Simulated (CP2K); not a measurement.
# C2H5BClF (SMILES BC(F)CCl): revPBE-D3(BJ)/TZV2P-MOLOPT-PBE-GTH (core potential)

What is the energy change on altering one bond length of C2H5BClF at revPBE-D3(BJ)/TZV2P-MOLOPT-PBE-GTH (core potential)? 

The calculation is run with CP2K 2026.2.

## 1. The molecule

The species is C2H5BClF (10 atoms), meant as a singlet with charge 0. SMILES: `BC(F)CCl`. The coordinates come from a PBE0-D4/def2-TZVP relaxation. This is one conformer, not always the lowest.

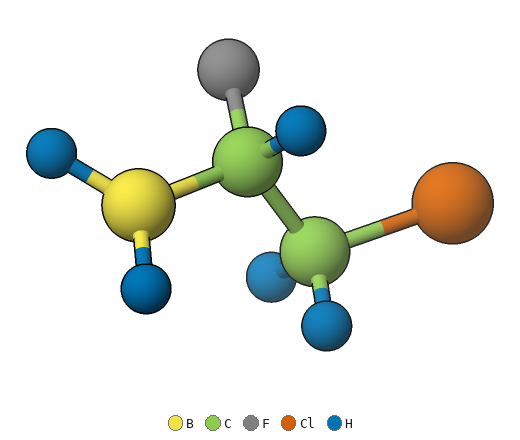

The structure, seen from a chosen angle (boron yellow, carbon green, fluorine grey, chlorine orange, hydrogen blue).

## 2. A single-point energy at revPBE-D3(BJ)/TZV2P-MOLOPT-PBE-GTH (core potential)

File gas.inp:

```
&FORCE_EVAL
  METHOD QS
  &DFT
    BASIS_SET_FILE_NAME BASIS_MOLOPT_UZH
    POTENTIAL_FILE_NAME POTENTIAL_UZH
    &QS
      METHOD GPW
      EPS_DEFAULT 1.0E-10
    &END QS
    ! plane-wave cutoff in Ry
    &MGRID
      CUTOFF 400
      REL_CUTOFF 50
      NGRIDS 4
    &END MGRID
    &POISSON
      PERIODIC NONE
      POISSON_SOLVER MULTIPOLE
    &END POISSON
    &SCF
      SCF_GUESS ATOMIC
      EPS_SCF 1.0E-06
      MAX_SCF 150
      ADDED_MOS 10
      &DIAGONALIZATION
        ALGORITHM STANDARD
      &END DIAGONALIZATION
      &MIXING
        METHOD BROYDEN_MIXING
        ALPHA 0.4
        NBUFFER 8
      &END MIXING
    &END SCF
    &XC
      &XC_FUNCTIONAL
        &PBE
          PARAMETRIZATION REVPBE
        &END PBE
      &END XC_FUNCTIONAL
      &VDW_POTENTIAL
        POTENTIAL_TYPE PAIR_POTENTIAL
        &PAIR_POTENTIAL
          TYPE DFTD3(BJ)
          PARAMETER_FILE_NAME dftd3.dat
          REFERENCE_FUNCTIONAL revPBE
          R_CUTOFF 15
        &END PAIR_POTENTIAL
      &END VDW_POTENTIAL
    &END XC
    &PRINT
      &MOMENTS
        PERIODIC F
        REFERENCE COM
        MAX_MOMENT 1
      &END MOMENTS
      &MO ON
        ENERGIES T
        OCCUPATION_NUMBERS T
        NDIGITS 6
        &EACH
          QS_SCF 0
        &END EACH
        ADD_LAST NUMERIC
      &END MO
      &HIRSHFELD OFF
      &END HIRSHFELD
    &END PRINT
  &END DFT
  ! structure
  &SUBSYS
    &CELL
      ABC 11.4 9.9 9.6
      PERIODIC NONE
    &END CELL
    &COORD
      B     -1.309200    -0.711700    -0.281200
      C      0.178900    -0.496800     0.126500
      F      0.520300    -1.080300     1.336000
      C      0.655300     0.934900     0.100000
      Cl     2.428700     1.067800     0.206300
      H     -2.010300    -1.450800     0.336900
      H     -1.707400    -0.172300    -1.270600
      H      0.728500    -1.046200    -0.665100
      H      0.248500     1.491800     0.943700
      H      0.349800     1.412800    -0.829700
    &END COORD
    &TOPOLOGY
      &CENTER_COORDINATES
      &END CENTER_COORDINATES
    &END TOPOLOGY
    &KIND B
      BASIS_SET TZV2P-MOLOPT-PBE-GTH-q3
      POTENTIAL GTH-PBE-q3
    &END KIND
    &KIND C
      BASIS_SET TZV2P-MOLOPT-PBE-GTH-q4
      POTENTIAL GTH-PBE-q4
    &END KIND
    &KIND F
      BASIS_SET TZV2P-MOLOPT-PBE-GTH-q7
      POTENTIAL GTH-PBE-q7
    &END KIND
    &KIND Cl
      BASIS_SET TZV2P-MOLOPT-PBE-GTH-q7
      POTENTIAL GTH-PBE-q7
    &END KIND
    &KIND H
      BASIS_SET TZV2P-MOLOPT-PBE-GTH-q1
      POTENTIAL GTH-PBE-q1
    &END KIND
  &END SUBSYS
&END FORCE_EVAL

&GLOBAL
  PROJECT gas
  RUN_TYPE ENERGY
  PRINT_LEVEL MEDIUM
&END GLOBAL
```

Command:

```console
OMP_NUM_THREADS=1 cp2k.psmp -i gas.inp > gas.out 2>&1
```

Output:

```text
CP2K| version string:                                       CP2K version 2026.2
[...]
 GLOBAL| Method name                                                        CP2K
[...]
 GLOBAL| Run type                                                         ENERGY
[...]
 DFT| Spin restricted Kohn-Sham (RKS) calculation                            RKS
 DFT| Multiplicity                                                             1
[...]
 DFT| Charge                                                                   0
[...]
 FUNCTIONAL| PBE:
[...]
 QS| Method:                                                                 GPW
[...]
 QS| Density cutoff [a.u.]:                                                200.0
[...]
 QS| Relative density cutoff [a.u.]:                                        25.0
[...]
                             - Atoms:                                         10
[...]
                             - Spherical basis functions:                    215
[...]
 Number of electrons:                                                         30
[...]
     1 NoMix/Diag. 0.40E+00    2.0     0.98821186       -56.1346042521 -5.61E+01
[...]
    21 Broy./Diag. 0.40E+00    3.3     0.00000085       -56.4478056473  2.00E-06
  *** SCF run converged in    21 steps ***
[...]
  Overlap energy of the core charge distribution:               0.00000431785864
  Self energy of the core charge distribution:               -137.80430730025284
  Core Hamiltonian energy:                                     38.77777865862191
  Hartree energy:                                              56.58423137457705
  Exchange-correlation energy:                                -13.98690755480268
  Dispersion energy:                                           -0.01860514328582
  Total energy:                                               -56.44780564728374
[...]
                     Mulliken Population Analysis
 #  Atom  Element  Kind  Atomic population                           Net charge
       1     B        1          2.898306                              0.101694
       2     C        2          3.571067                              0.428933
       3     F        3          7.347352                             -0.347352
       4     C        2          3.693535                              0.306465
       5     Cl       4          7.348926                             -0.348926
       6     H        5          1.003828                             -0.003828
       7     H        5          1.037501                             -0.037501
       8     H        5          1.056397                             -0.056397
       9     H        5          1.005094                             -0.005094
      10     H        5          1.037994                             -0.037994
 # Total charge                             30.000000                 -0.000000
[...]
  Dipole moment [Debye]
    X= -0.1893273E+01 Y=  0.5253473E+00 Z= -0.1499050E+01  Total=      2.4713607
 ENERGY| Total FORCE_EVAL ( QS ) energy [hartree]            -56.447805647283744
[...]
```

It took 65 s on 1 thread of Arm Neoverse N1, shared host; peak memory 1.5 GiB.

## 3. The distorted shape

File molecule.inp:

```
&GLOBAL
 PROJECT molecule
 RUN_TYPE ENERGY
 PRINT_LEVEL MEDIUM
&END GLOBAL

&FORCE_EVAL
 METHOD QS
 &DFT
  BASIS_SET_FILE_NAME BASIS_MOLOPT_UZH
  POTENTIAL_FILE_NAME POTENTIAL_UZH
  CHARGE 0
  MULTIPLICITY 1
  &QS
   METHOD GPW
   EPS_DEFAULT 1.0E-10
  &END QS
  &MGRID
   CUTOFF 400
   REL_CUTOFF 50
   NGRIDS 4
  &END MGRID
  &POISSON
   PERIODIC NONE
   POISSON_SOLVER MULTIPOLE
  &END POISSON
  &SCF
   SCF_GUESS ATOMIC
   EPS_SCF 1.0E-06
   MAX_SCF 50
   &OT ON
    MINIMIZER DIIS
    PRECONDITIONER FULL_SINGLE_INVERSE
   &END OT
   &OUTER_SCF
    EPS_SCF 1.0E-06
    MAX_SCF 8
   &END OUTER_SCF
  &END SCF
  &XC
   &XC_FUNCTIONAL
    &PBE
     PARAMETRIZATION REVPBE
    &END PBE
   &END XC_FUNCTIONAL
   &VDW_POTENTIAL
    POTENTIAL_TYPE PAIR_POTENTIAL
    &PAIR_POTENTIAL
     TYPE DFTD3(BJ)
     PARAMETER_FILE_NAME dftd3.dat
     REFERENCE_FUNCTIONAL revPBE
     R_CUTOFF 15
    &END PAIR_POTENTIAL
   &END VDW_POTENTIAL
  &END XC
  &PRINT
   &MOMENTS
    PERIODIC F
    REFERENCE COM
    MAX_MOMENT 1
   &END MOMENTS
   &MO_CUBES
    NLUMO 3
    NHOMO -1
    WRITE_CUBE F
   &END MO_CUBES
   &HIRSHFELD OFF
   &END HIRSHFELD
  &END PRINT
 &END DFT
 &SUBSYS
  &CELL
   ABC [angstrom] 11.4 9.9 9.6
   PERIODIC NONE
  &END CELL
  &COORD
   B      4.181600     4.217800     4.486100
   C      5.669700     4.432700     4.893800
   F      6.011100     3.849200     6.103300
   C      6.146100     5.864400     4.867300
   Cl     7.919500     5.997300     4.973600
   H      3.480500     3.478700     5.104200
   H      3.783400     4.757200     3.496700
   H      6.301746     3.800884     3.983451
   H      5.739300     6.421300     5.711000
   H      5.840600     6.342300     3.937600
  &END COORD
  &KIND B
   BASIS_SET TZV2P-MOLOPT-PBE-GTH-q3
   POTENTIAL GTH-PBE-q3
  &END KIND
  &KIND C
   BASIS_SET TZV2P-MOLOPT-PBE-GTH-q4
   POTENTIAL GTH-PBE-q4
  &END KIND
  &KIND F
   BASIS_SET TZV2P-MOLOPT-PBE-GTH-q7
   POTENTIAL GTH-PBE-q7
  &END KIND
  &KIND Cl
   BASIS_SET TZV2P-MOLOPT-PBE-GTH-q7
   POTENTIAL GTH-PBE-q7
  &END KIND
  &KIND H
   BASIS_SET TZV2P-MOLOPT-PBE-GTH-q1
   POTENTIAL GTH-PBE-q1
  &END KIND
 &END SUBSYS
&END FORCE_EVAL
```

Command:

```console
OMP_NUM_THREADS=1 cp2k.psmp -i molecule.inp -o molecule.out
```

Output:

```text
CP2K| version string:                                       CP2K version 2026.2
[...]
 GLOBAL| Method name                                                        CP2K
[...]
 GLOBAL| Run type                                                         ENERGY
[...]
 DFT| Spin restricted Kohn-Sham (RKS) calculation                            RKS
 DFT| Multiplicity                                                             1
[...]
 DFT| Charge                                                                   0
[...]
 FUNCTIONAL| PBE:
[...]
 QS| Method:                                                                 GPW
[...]
 QS| Density cutoff [a.u.]:                                                200.0
[...]
 QS| Relative density cutoff [a.u.]:                                        25.0
[...]
                             - Atoms:                                         10
[...]
                             - Spherical basis functions:                    215
[...]
 Number of electrons:                                                         30
[...]
     1 OT DIIS     0.80E-01    2.0     0.08251540       -53.6174823695 -5.36E+01
[...]
    44 OT DIIS     0.80E-01    2.2     0.00000083       -56.4380533255 -4.65E-10
  *** SCF run converged in    44 steps ***
[...]
  Overlap energy of the core charge distribution:               0.00000412878947
  Self energy of the core charge distribution:               -137.80430730025284
  Core Hamiltonian energy:                                     38.62814380571776
  Hartree energy:                                              56.69176598079750
  Exchange-correlation energy:                                -13.93512532157975
  Dispersion energy:                                           -0.01853461892625
  Total energy:                                               -56.43805332545411
[...]
                     Mulliken Population Analysis
 #  Atom  Element  Kind  Atomic population                           Net charge
       1     B        1          2.897668                              0.102332
       2     C        2          3.562158                              0.437842
       3     F        3          7.346769                             -0.346769
       4     C        2          3.718652                              0.281348
       5     Cl       4          7.346985                             -0.346985
       6     H        5          1.004181                             -0.004181
       7     H        5          1.036696                             -0.036696
       8     H        5          1.049307                             -0.049307
       9     H        5          1.003765                             -0.003765
      10     H        5          1.033819                             -0.033819
 # Total charge                             30.000000                  0.000000
[...]
  Dipole moment [Debye]
    X= -0.1841247E+01 Y=  0.5776218E+00 Z= -0.1389160E+01  Total=      2.3777307
[...]
 HOMO - LUMO gap [eV] :    4.140726
 ENERGY| Total FORCE_EVAL ( QS ) energy [hartree]            -56.438053325454106
[...]
```

It took 98 s on 1 thread of Arm Neoverse N1, shared host; peak memory 0.85 GiB.

## 4. Summary of results

Level: revPBE-D3(BJ)/TZV2P-MOLOPT-PBE-GTH (core potential).

| quantity | value |
| --- | --- |
| first shape: total energy | -56.44781 Eh |
| first shape: dipole moment | 2.47 D |
| first shape: HOMO energy | -7.04 eV |
| first shape: LUMO energy | -2.89 eV |
| first shape: HOMO–LUMO gap | 4.15 eV |
| first shape: dispersion energy | -48.85 kJ/mol |
| distorted shape: total energy | -56.43805 Eh |
| distorted shape: dipole moment | 2.38 D |
| distorted shape: HOMO energy | -7.04 eV |
| distorted shape: LUMO energy | -2.90 eV |
| distorted shape: HOMO–LUMO gap | 4.14 eV |
| distorted shape: dispersion energy | -48.66 kJ/mol |
| energy change with the C2–H8 bond stretched from 1.109 to 1.276 Å | 0.265 eV |

In words: With the C2–H8 bond stretched from 1.109 to 1.276 Å the energy rises by 0.27 eV (6.1 kcal/mol). The first shape isn't relaxed at this level, so the change isn't measured from a minimum.
